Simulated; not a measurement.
**Molecular dynamics of Ge$_{2}$H$_{4}$F$_{2}$ (part 1 of 3)**

- system: Ge$_{2}$H$_{4}$F$_{2}$
- method: RKS PBE0-D4/def2-SVP

It belongs to a series of runs on one base structure; here: dynamics from the start. Figures and captions count atoms from 1; the log counts them from 0 in places.

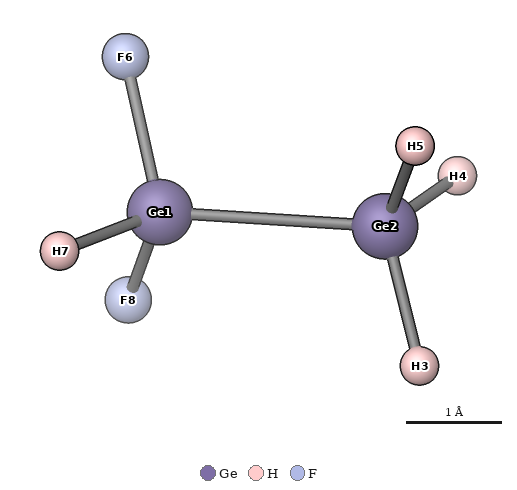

Figure 1. The input geometry (ball-and-stick view, seen at a tilt; atoms are numbered from 1 in the order of the input). Sticks mark near contacts. Bond lengths as drawn: F–Ge 1.74 Å, Ge–Ge 2.42 Å and Ge–H 1.53 to 1.54 Å.

## Key numbers

- outcome: finished
- mean temperature over the second half: 1421 K
- trajectory: 100 steps, 50 fs
- ensemble: nvt_nose_hoover
- temperature in the input: 3000.0 K
- time step: 0.5 fs
- potential energy (last step): −118498.3248 eV
- mean-field energy (last step): −118498.1949 eV
- largest force (length of the vector) (last step): 3.449 eV/Å
- hardware: 2 threads of Intel Xeon (Granite Rapids), 32 GiB of memory available, shared host
- wall time: 3 min (CPU time 5.9 min)
- peak memory: 0.31 GiB

## Notes

So short a trajectory is not equilibrated. The temperature stays far from the 3000 K of the thermostat over the second half: the run isn't equilibrated.

## The input
```yaml
crystal:
  periodic: [false, false, false]
  atoms:
    - { symbol: Ge, position_ang: [-0.058566, 0.079294, 0.037141] }
    - { symbol: Ge, position_ang: [-0.003448, -0.003823, 2.454055] }
    - { symbol: H, position_ang: [-1.42687, -0.252068, 2.974443] }
    - { symbol: H, position_ang: [0.928423, -1.14721, 2.873485] }
    - { symbol: H, position_ang: [0.52107, 1.33849, 2.985203] }
    - { symbol: F, position_ang: [1.576584, 0.192221, -0.540856] }
    - { symbol: H, position_ang: [-0.864947, 1.148728, -0.718138] }
    - { symbol: F, position_ang: [-0.609247, -1.461732, -0.548133] }
basis:
  gaussian: { orbitals: def2-SVP }
hamiltonian:
  xc: pbe0
  dispersion: d4
md:
  timestep: 0.5
  n_steps: 100
  ensemble: nvt_nose_hoover
  temperature: 3000.0
  initial_velocities: maxwell_boltzmann
  seed: 546999
```

Command:
```bash
dft run input.yaml --threads 2 --pin off --max-ram 3072MiB --backend cpu --events-out ev --progress --plain --runs-dir out
```

## What the program printed
```
Engine: dft, x86_64-unknown-linux-gnu
Functional definition: PBE0
  parameter a = 0.25
  parameter kappa = 0.804
  parameter beta = 0.06672455060314922
  exchange = (1 - a)*pbe_x(kappa = kappa, mu = beta*pi^2/3) + a*exact_x
  correlation = pbe_c(beta = beta)
1175 factors; integrals over basis functions are off by at most 3.5e-4 eV
mean field evaluation 1: about -118496.2551 eV, gradient 4.6e1 eV
mean field evaluation 2: about -118490.4328 eV, gradient 7.7e1 eV
mean field evaluation 4: about -118499.3324 eV, gradient 1.5e0 eV
mean field evaluation 8: about -118499.3455 eV, gradient 3.9e-2 eV
mean field evaluation 16: about -118499.3455 eV, gradient 2.1e-5 eV
mean field -118499.34546351 eV, -4354.7706240426 hartree, gradient 2.1e-5 eV, S^2 0.000000; 0 other end points of the search recorded, 0 dependent functions left out
the calculation of the forces begins
reference -118499.34549041 eV, -4354.7706250314 hartree; 43, 43 occupied and 69, 69 virtual orbitals, 1175 factors
md step     0: t =     0.00 fs  T =  3000.0 K  F+E_penalty+E_count = -118499.47257208 eV  E_kin = 2.326680 eV  conserved = -118497.14589210 eV  (26 SCF iters)
these checks for a lower state are left out or cut short: starts, cluster_reference, orbital_swaps, neighbouring_geometries, increment
1175 factors; integrals over basis functions are off by at most 3.4e-4 eV
mean field -118499.29401442 eV, -4354.7687333235 hartree, gradient 1.3e-5 eV, S^2 0.000000; 0 other end points of the search recorded, 0 dependent functions left out
the calculation of the forces begins
reference -118499.29404110 eV, -4354.7687343042 hartree; 43, 43 occupied and 69, 69 virtual orbitals, 1175 factors
md step     1: t =     0.50 fs  T =  2933.2 K  F+E_penalty+E_count = -118499.42139061 eV  E_kin = 2.274870 eV  conserved = -118497.14652133 eV  (29 SCF iters, 3 dispersion substeps)
[... from here on the SCF iterations and repeated set-up lines of each step are left out, up to the last step ...]
md step     2: t =     1.00 fs  T =  2736.0 K  F+E_penalty+E_count = -118499.26757715 eV  E_kin = 2.121949 eV  conserved = -118497.14563147 eV  (29 SCF iters, 3 dispersion substeps)
md step     3: t =     1.50 fs  T =  2433.4 K  F+E_penalty+E_count = -118499.03003353 eV  E_kin = 1.887237 eV  conserved = -118497.14281209 eV  (29 SCF iters, 3 dispersion substeps)
md step     4: t =     2.00 fs  T =  2085.9 K  F+E_penalty+E_count = -118498.75617980 eV  E_kin = 1.617719 eV  conserved = -118497.13850371 eV  (29 SCF iters, 3 dispersion substeps)
md step     5: t =     2.50 fs  T =  1779.1 K  F+E_penalty+E_count = -118498.51404808 eV  E_kin = 1.379832 eV  conserved = -118497.13430490 eV  (29 SCF iters, 3 dispersion substeps)
md step     6: t =     3.00 fs  T =  1593.5 K  F+E_penalty+E_count = -118498.36800034 eV  E_kin = 1.235841 eV  conserved = -118497.13231378 eV  (29 SCF iters, 3 dispersion substeps)
md step     7: t =     3.50 fs  T =  1566.6 K  F+E_penalty+E_count = -118498.34831337 eV  E_kin = 1.214983 eV  conserved = -118497.13357625 eV  (29 SCF iters, 3 dispersion substeps)
md step     8: t =     4.00 fs  T =  1675.4 K  F+E_penalty+E_count = -118498.43620281 eV  E_kin = 1.299391 eV  conserved = -118497.13718036 eV  (30 SCF iters, 3 dispersion substeps)
md step     9: t =     4.50 fs  T =  1851.6 K  F+E_penalty+E_count = -118498.57658837 eV  E_kin = 1.436025 eV  conserved = -118497.14109549 eV  (30 SCF iters, 3 dispersion substeps)
md step    10: t =     5.00 fs  T =  2017.1 K  F+E_penalty+E_count = -118498.70734922 eV  E_kin = 1.564360 eV  conserved = -118497.14373022 eV  (29 SCF iters, 3 dispersion substeps)
md step    11: t =     5.50 fs  T =  2114.4 K  F+E_penalty+E_count = -118498.78350240 eV  E_kin = 1.639866 eV  conserved = -118497.14462599 eV  (29 SCF iters, 3 dispersion substeps)
md step    12: t =     6.00 fs  T =  2118.1 K  F+E_penalty+E_count = -118498.78555769 eV  E_kin = 1.642677 eV  conserved = -118497.14415001 eV  (29 SCF iters, 3 dispersion substeps)
md step    13: t =     6.50 fs  T =  2029.6 K  F+E_penalty+E_count = -118498.71541397 eV  E_kin = 1.574066 eV  conserved = -118497.14291549 eV  (29 SCF iters, 3 dispersion substeps)
md step    14: t =     7.00 fs  T =  1867.3 K  F+E_penalty+E_count = -118498.58779511 eV  E_kin = 1.448235 eV  conserved = -118497.14143245 eV  (29 SCF iters, 3 dispersion substeps)
md step    15: t =     7.50 fs  T =  1656.5 K  F+E_penalty+E_count = -118498.42256025 eV  E_kin = 1.284729 eV  conserved = -118497.14000510 eV  (30 SCF iters, 3 dispersion substeps)
md step    16: t =     8.00 fs  T =  1422.7 K  F+E_penalty+E_count = -118498.23970766 eV  E_kin = 1.103396 eV  conserved = -118497.13877557 eV  (30 SCF iters, 3 dispersion substeps)
md step    17: t =     8.50 fs  T =  1188.8 K  F+E_penalty+E_count = -118498.05701420 eV  E_kin = 0.921966 eV  conserved = -118497.13778445 eV  (28 SCF iters, 3 dispersion substeps)
md step    18: t =     9.00 fs  T =   973.9 K  F+E_penalty+E_count = -118497.88934549 eV  E_kin = 0.755302 eV  conserved = -118497.13703002 eV  (29 SCF iters, 3 dispersion substeps)
md step    19: t =     9.50 fs  T =   793.1 K  F+E_penalty+E_count = -118497.74837167 eV  E_kin = 0.615099 eV  conserved = -118497.13648761 eV  (31 SCF iters, 3 dispersion substeps)
md step    20: t =    10.00 fs  T =   657.4 K  F+E_penalty+E_count = -118497.64251997 eV  E_kin = 0.509818 eV  conserved = -118497.13612526 eV  (31 SCF iters, 3 dispersion substeps)
md step    21: t =    10.50 fs  T =   573.9 K  F+E_penalty+E_count = -118497.57736435 eV  E_kin = 0.445073 eV  conserved = -118497.13590938 eV  (30 SCF iters, 3 dispersion substeps)
md step    22: t =    11.00 fs  T =   547.0 K  F+E_penalty+E_count = -118497.55620882 eV  E_kin = 0.424200 eV  conserved = -118497.13582288 eV  (30 SCF iters, 3 dispersion substeps)
md step    23: t =    11.50 fs  T =   578.4 K  F+E_penalty+E_count = -118497.58040854 eV  E_kin = 0.448577 eV  conserved = -118497.13585983 eV  (30 SCF iters, 3 dispersion substeps)
md step    24: t =    12.00 fs  T =   667.5 K  F+E_penalty+E_count = -118497.64940986 eV  E_kin = 0.517670 eV  conserved = -118497.13602523 eV  (31 SCF iters, 3 dispersion substeps)
md step    25: t =    12.50 fs  T =   810.9 K  F+E_penalty+E_count = -118497.76064024 eV  E_kin = 0.628921 eV  conserved = -118497.13633299 eV  (30 SCF iters, 3 dispersion substeps)
md step    26: t =    13.00 fs  T =  1002.6 K  F+E_penalty+E_count = -118497.90932370 eV  E_kin = 0.777560 eV  conserved = -118497.13680498 eV  (30 SCF iters, 3 dispersion substeps)
md step    27: t =    13.50 fs  T =  1233.1 K  F+E_penalty+E_count = -118498.08818849 eV  E_kin = 0.956319 eV  conserved = -118497.13746805 eV  (31 SCF iters, 3 dispersion substeps)
md step    28: t =    14.00 fs  T =  1489.2 K  F+E_penalty+E_count = -118498.28701436 eV  E_kin = 1.154973 eV  conserved = -118497.13834854 eV  (31 SCF iters, 3 dispersion substeps)
md step    29: t =    14.50 fs  T =  1753.6 K  F+E_penalty+E_count = -118498.49227185 eV  E_kin = 1.360004 eV  conserved = -118497.13945198 eV  (29 SCF iters, 3 dispersion substeps)
md step    30: t =    15.00 fs  T =  2004.8 K  F+E_penalty+E_count = -118498.68738064 eV  E_kin = 1.554878 eV  conserved = -118497.14073357 eV  (29 SCF iters, 3 dispersion substeps)
md step    31: t =    15.50 fs  T =  2219.2 K  F+E_penalty+E_count = -118498.85377065 eV  E_kin = 1.721114 eV  conserved = -118497.14209291 eV  (29 SCF iters, 3 dispersion substeps)
md step    32: t =    16.00 fs  T =  2372.5 K  F+E_penalty+E_count = -118498.97255862 eV  E_kin = 1.839993 eV  conserved = -118497.14333528 eV  (29 SCF iters, 3 dispersion substeps)
md step    33: t =    16.50 fs  T =  2444.0 K  F+E_penalty+E_count = -118499.02744402 eV  E_kin = 1.895478 eV  conserved = -118497.14415572 eV  (29 SCF iters, 3 dispersion substeps)
md step    34: t =    17.00 fs  T =  2422.6 K  F+E_penalty+E_count = -118499.00939936 eV  E_kin = 1.878864 eV  conserved = -118497.14417918 eV  (29 SCF iters, 3 dispersion substeps)
md step    35: t =    17.50 fs  T =  2313.6 K  F+E_penalty+E_count = -118498.92230195 eV  E_kin = 1.794309 eV  conserved = -118497.14307077 eV  (29 SCF iters, 3 dispersion substeps)
md step    36: t =    18.00 fs  T =  2144.5 K  F+E_penalty+E_count = -118498.78748607 eV  E_kin = 1.663176 eV  conserved = -118497.14075809 eV  (27 SCF iters, 3 dispersion substeps)
md step    37: t =    18.50 fs  T =  1965.1 K  F+E_penalty+E_count = -118498.64399569 eV  E_kin = 1.524043 eV  conserved = -118497.13768838 eV  (29 SCF iters, 3 dispersion substeps)
md step    38: t =    19.00 fs  T =  1837.3 K  F+E_penalty+E_count = -118498.54091465 eV  E_kin = 1.424910 eV  conserved = -118497.13495751 eV  (29 SCF iters, 3 dispersion substeps)
md step    39: t =    19.50 fs  T =  1813.7 K  F+E_penalty+E_count = -118498.52047714 eV  E_kin = 1.406665 eV  conserved = -118497.13396207 eV  (29 SCF iters, 3 dispersion substeps)
md step    40: t =    20.00 fs  T =  1912.9 K  F+E_penalty+E_count = -118498.59762257 eV  E_kin = 1.483552 eV  conserved = -118497.13547235 eV  (29 SCF iters, 3 dispersion substeps)
md step    41: t =    20.50 fs  T =  2105.7 K  F+E_penalty+E_count = -118498.74920720 eV  E_kin = 1.633126 eV  conserved = -118497.13886252 eV  (29 SCF iters, 3 dispersion substeps)
md step    42: t =    21.00 fs  T =  2327.4 K  F+E_penalty+E_count = -118498.92317047 eV  E_kin = 1.805022 eV  conserved = -118497.14247844 eV  (28 SCF iters, 3 dispersion substeps)
md step    43: t =    21.50 fs  T =  2506.1 K  F+E_penalty+E_count = -118499.06243600 eV  E_kin = 1.943625 eV  conserved = -118497.14485216 eV  (28 SCF iters, 3 dispersion substeps)
md step    44: t =    22.00 fs  T =  2590.7 K  F+E_penalty+E_count = -118499.12686625 eV  E_kin = 2.009245 eV  conserved = -118497.14548436 eV  (29 SCF iters, 3 dispersion substeps)
md step    45: t =    22.50 fs  T =  2561.8 K  F+E_penalty+E_count = -118499.10179524 eV  E_kin = 1.986801 eV  conserved = -118497.14471670 eV  (30 SCF iters, 3 dispersion substeps)
md step    46: t =    23.00 fs  T =  2427.3 K  F+E_penalty+E_count = -118498.99418353 eV  E_kin = 1.882531 eV  conserved = -118497.14319090 eV  (30 SCF iters, 3 dispersion substeps)
md step    47: t =    23.50 fs  T =  2211.9 K  F+E_penalty+E_count = -118498.82368123 eV  E_kin = 1.715467 eV  conserved = -118497.14145999 eV  (30 SCF iters, 3 dispersion substeps)
md step    48: t =    24.00 fs  T =  1946.1 K  F+E_penalty+E_count = -118498.61434842 eV  E_kin = 1.509291 eV  conserved = -118497.13985682 eV  (30 SCF iters, 3 dispersion substeps)
md step    49: t =    24.50 fs  T =  1659.3 K  F+E_penalty+E_count = -118498.38923943 eV  E_kin = 1.286885 eV  conserved = -118497.13852779 eV  (30 SCF iters, 3 dispersion substeps)
md step    50: t =    25.00 fs  T =  1376.7 K  F+E_penalty+E_count = -118498.16785943 eV  E_kin = 1.067715 eV  conserved = -118497.13750155 eV  (30 SCF iters, 3 dispersion substeps)
md step    51: t =    25.50 fs  T =  1118.2 K  F+E_penalty+E_count = -118497.96565289 eV  E_kin = 0.867253 eV  conserved = -118497.13675641 eV  (31 SCF iters, 3 dispersion substeps)
md step    52: t =    26.00 fs  T =   898.8 K  F+E_penalty+E_count = -118497.79412303 eV  E_kin = 0.697057 eV  conserved = -118497.13625577 eV  (31 SCF iters, 3 dispersion substeps)
md step    53: t =    26.50 fs  T =   728.5 K  F+E_penalty+E_count = -118497.66102791 eV  E_kin = 0.564960 eV  conserved = -118497.13595330 eV  (31 SCF iters, 3 dispersion substeps)
md step    54: t =    27.00 fs  T =   613.3 K  F+E_penalty+E_count = -118497.57094270 eV  E_kin = 0.475612 eV  conserved = -118497.13581001 eV  (31 SCF iters, 3 dispersion substeps)
md step    55: t =    27.50 fs  T =   556.0 K  F+E_penalty+E_count = -118497.52600263 eV  E_kin = 0.431217 eV  conserved = -118497.13580164 eV  (27 SCF iters, 3 dispersion substeps)
md step    56: t =    28.00 fs  T =   557.0 K  F+E_penalty+E_count = -118497.52634525 eV  E_kin = 0.431968 eV  conserved = -118497.13592234 eV  (31 SCF iters, 3 dispersion substeps)
md step    57: t =    28.50 fs  T =   613.9 K  F+E_penalty+E_count = -118497.57013924 eV  E_kin = 0.476083 eV  conserved = -118497.13617720 eV  (31 SCF iters, 3 dispersion substeps)
md step    58: t =    29.00 fs  T =   721.6 K  F+E_penalty+E_count = -118497.65343304 eV  E_kin = 0.559657 eV  conserved = -118497.13657520 eV  (31 SCF iters, 3 dispersion substeps)
md step    59: t =    29.50 fs  T =   872.3 K  F+E_penalty+E_count = -118497.77003954 eV  E_kin = 0.676546 eV  conserved = -118497.13712648 eV  (31 SCF iters, 3 dispersion substeps)
md step    60: t =    30.00 fs  T =  1055.2 K  F+E_penalty+E_count = -118497.91150744 eV  E_kin = 0.818337 eV  conserved = -118497.13784049 eV  (31 SCF iters, 3 dispersion substeps)
md step    61: t =    30.50 fs  T =  1256.2 K  F+E_penalty+E_count = -118498.06704005 eV  E_kin = 0.974269 eV  conserved = -118497.13871463 eV  (31 SCF iters, 3 dispersion substeps)
md step    62: t =    31.00 fs  T =  1458.6 K  F+E_penalty+E_count = -118498.22350048 eV  E_kin = 1.131248 eV  conserved = -118497.13972446 eV  (30 SCF iters, 3 dispersion substeps)
md step    63: t =    31.50 fs  T =  1643.3 K  F+E_penalty+E_count = -118498.36604697 eV  E_kin = 1.274506 eV  conserved = -118497.14079335 eV  (30 SCF iters, 3 dispersion substeps)
md step    64: t =    32.00 fs  T =  1791.1 K  F+E_penalty+E_count = -118498.47966871 eV  E_kin = 1.389116 eV  conserved = -118497.14180795 eV  (30 SCF iters, 3 dispersion substeps)
md step    65: t =    32.50 fs  T =  1884.9 K  F+E_penalty+E_count = -118498.55106587 eV  E_kin = 1.461881 eV  conserved = -118497.14261676 eV  (30 SCF iters, 3 dispersion substeps)
md step    66: t =    33.00 fs  T =  1912.7 K  F+E_penalty+E_count = -118498.57077231 eV  E_kin = 1.483437 eV  conserved = -118497.14304661 eV  (30 SCF iters, 3 dispersion substeps)
md step    67: t =    33.50 fs  T =  1870.8 K  F+E_penalty+E_count = -118498.53581285 eV  E_kin = 1.450900 eV  conserved = -118497.14292430 eV  (30 SCF iters, 3 dispersion substeps)
md step    68: t =    34.00 fs  T =  1767.2 K  F+E_penalty+E_count = -118498.45244741 eV  E_kin = 1.370604 eV  conserved = -118497.14209698 eV  (29 SCF iters, 3 dispersion substeps)
md step    69: t =    34.50 fs  T =  1625.0 K  F+E_penalty+E_count = -118498.33838965 eV  E_kin = 1.260299 eV  conserved = -118497.14046530 eV  (29 SCF iters, 3 dispersion substeps)
md step    70: t =    35.00 fs  T =  1482.9 K  F+E_penalty+E_count = -118498.22382128 eV  E_kin = 1.150047 eV  conserved = -118497.13812292 eV  (30 SCF iters, 3 dispersion substeps)
md step    71: t =    35.50 fs  T =  1391.8 K  F+E_penalty+E_count = -118498.14887279 eV  E_kin = 1.079394 eV  conserved = -118497.13568381 eV  (29 SCF iters, 3 dispersion substeps)
md step    72: t =    36.00 fs  T =  1401.3 K  F+E_penalty+E_count = -118498.15313251 eV  E_kin = 1.086758 eV  conserved = -118497.13441583 eV  (29 SCF iters, 3 dispersion substeps)
md step    73: t =    36.50 fs  T =  1535.5 K  F+E_penalty+E_count = -118498.25636680 eV  E_kin = 1.190864 eV  conserved = -118497.13550810 eV  (26 SCF iters, 3 dispersion substeps)
md step    74: t =    37.00 fs  T =  1772.9 K  F+E_penalty+E_count = -118498.44154685 eV  E_kin = 1.374980 eV  conserved = -118497.13881923 eV  (30 SCF iters, 3 dispersion substeps)
md step    75: t =    37.50 fs  T =  2049.3 K  F+E_penalty+E_count = -118498.65720744 eV  E_kin = 1.589374 eV  conserved = -118497.14271567 eV  (29 SCF iters, 3 dispersion substeps)
md step    76: t =    38.00 fs  T =  2286.8 K  F+E_penalty+E_count = -118498.84107776 eV  E_kin = 1.773578 eV  conserved = -118497.14539759 eV  (29 SCF iters, 3 dispersion substeps)
md step    77: t =    38.50 fs  T =  2426.6 K  F+E_penalty+E_count = -118498.94687234 eV  E_kin = 1.881956 eV  conserved = -118497.14611886 eV  (29 SCF iters, 3 dispersion substeps)
md step    78: t =    39.00 fs  T =  2445.0 K  F+E_penalty+E_count = -118498.95679408 eV  E_kin = 1.896221 eV  conserved = -118497.14521560 eV  (30 SCF iters, 3 dispersion substeps)
md step    79: t =    39.50 fs  T =  2350.3 K  F+E_penalty+E_count = -118498.87819320 eV  E_kin = 1.822793 eV  conserved = -118497.14345247 eV  (29 SCF iters, 3 dispersion substeps)
md step    80: t =    40.00 fs  T =  2169.8 K  F+E_penalty+E_count = -118498.73304404 eV  E_kin = 1.682839 eV  conserved = -118497.14149568 eV  (30 SCF iters, 3 dispersion substeps)
md step    81: t =    40.50 fs  T =  1937.3 K  F+E_penalty+E_count = -118498.54799720 eV  E_kin = 1.502521 eV  conserved = -118497.13973660 eV  (29 SCF iters, 3 dispersion substeps)
md step    82: t =    41.00 fs  T =  1684.6 K  F+E_penalty+E_count = -118498.34795096 eV  E_kin = 1.306525 eV  conserved = -118497.13833446 eV  (29 SCF iters, 3 dispersion substeps)
md step    83: t =    41.50 fs  T =  1437.7 K  F+E_penalty+E_count = -118498.15310623 eV  E_kin = 1.115024 eV  conserved = -118497.13730311 eV  (31 SCF iters, 3 dispersion substeps)
md step    84: t =    42.00 fs  T =  1216.2 K  F+E_penalty+E_count = -118497.97860977 eV  E_kin = 0.943227 eV  conserved = -118497.13659973 eV  (31 SCF iters, 3 dispersion substeps)
md step    85: t =    42.50 fs  T =  1033.9 K  F+E_penalty+E_count = -118497.83509909 eV  E_kin = 0.801870 eV  conserved = -118497.13616754 eV  (31 SCF iters, 3 dispersion substeps)
md step    86: t =    43.00 fs  T =   899.5 K  F+E_penalty+E_count = -118497.72913277 eV  E_kin = 0.697626 eV  conserved = -118497.13595157 eV  (31 SCF iters, 3 dispersion substeps)
md step    87: t =    43.50 fs  T =   817.1 K  F+E_penalty+E_count = -118497.66382684 eV  E_kin = 0.633732 eV  conserved = -118497.13590234 eV  (31 SCF iters, 3 dispersion substeps)
md step    88: t =    44.00 fs  T =   787.7 K  F+E_penalty+E_count = -118497.63980129 eV  E_kin = 0.610920 eV  conserved = -118497.13598818 eV  (31 SCF iters, 3 dispersion substeps)
md step    89: t =    44.50 fs  T =   809.7 K  F+E_penalty+E_count = -118497.65576733 eV  E_kin = 0.627989 eV  conserved = -118497.13620386 eV  (31 SCF iters, 3 dispersion substeps)
md step    90: t =    45.00 fs  T =   879.1 K  F+E_penalty+E_count = -118497.70851579 eV  E_kin = 0.681811 eV  conserved = -118497.13655007 eV  (31 SCF iters, 3 dispersion substeps)
md step    91: t =    45.50 fs  T =   989.1 K  F+E_penalty+E_count = -118497.79272505 eV  E_kin = 0.767139 eV  conserved = -118497.13703161 eV  (27 SCF iters, 3 dispersion substeps)
md step    92: t =    46.00 fs  T =  1130.2 K  F+E_penalty+E_count = -118497.90090479 eV  E_kin = 0.876548 eV  conserved = -118497.13764809 eV  (30 SCF iters, 3 dispersion substeps)
md step    93: t =    46.50 fs  T =  1290.2 K  F+E_penalty+E_count = -118498.02361177 eV  E_kin = 1.000650 eV  conserved = -118497.13839410 eV  (30 SCF iters, 3 dispersion substeps)
md step    94: t =    47.00 fs  T =  1455.0 K  F+E_penalty+E_count = -118498.14980447 eV  E_kin = 1.128445 eV  conserved = -118497.13925459 eV  (29 SCF iters, 3 dispersion substeps)
md step    95: t =    47.50 fs  T =  1608.6 K  F+E_penalty+E_count = -118498.26710098 eV  E_kin = 1.247581 eV  conserved = -118497.14019924 eV  (29 SCF iters, 3 dispersion substeps)
md step    96: t =    48.00 fs  T =  1733.9 K  F+E_penalty+E_count = -118498.36217161 eV  E_kin = 1.344771 eV  conserved = -118497.14115301 eV  (30 SCF iters, 3 dispersion substeps)
md step    97: t =    48.50 fs  T =  1814.5 K  F+E_penalty+E_count = -118498.42215852 eV  E_kin = 1.407230 eV  conserved = -118497.14197795 eV  (29 SCF iters, 3 dispersion substeps)
```
